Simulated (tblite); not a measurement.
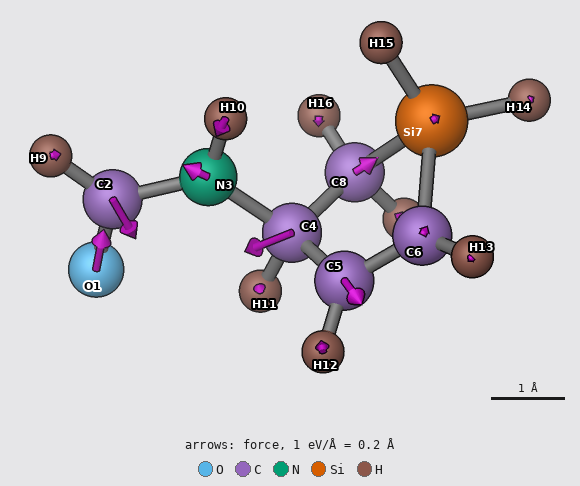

Starting geometry of C5H9NOSi with the computed forces as purple arrows. A ball-and-stick model, seen at a tilt.

Computed with GFN2-xTB geometry optimisation, gas phase (tblite 0.8.0). 

What follows when this structure is relaxed?

It isn't relaxed: the largest force vector, on a C atom, is 4.86 eV/Å. The final displacements have little in common with the starting forces (cosine between the two patterns 0.14). An H atom moves most after the best rigid fit: 0.81 Å. Largest moves by element: H 0.81 Å, Si 0.30 Å, C 0.29 Å, N 0.22 Å, O 0.22 Å. Among the contacts that change: C–C 1.429 → 1.505 Å, C–N 1.405 → 1.343 Å, C–O 1.266 → 1.205 Å, H–N 1.058 → 1.008 Å. Among the angles between lasting bonds that change: C–C–Si 95.2° → 106.8°, N–C–H 122.1° → 111.7°, C–C–H 130.0° → 121.6°. Groups turn about C–Si by about 25°, C–C by about 20°. After 88 geometry steps the energy has fallen by 91.1 kJ/mol. Cost: 0.98 s on 1 thread of Arm Neoverse N1, with other jobs on the host.
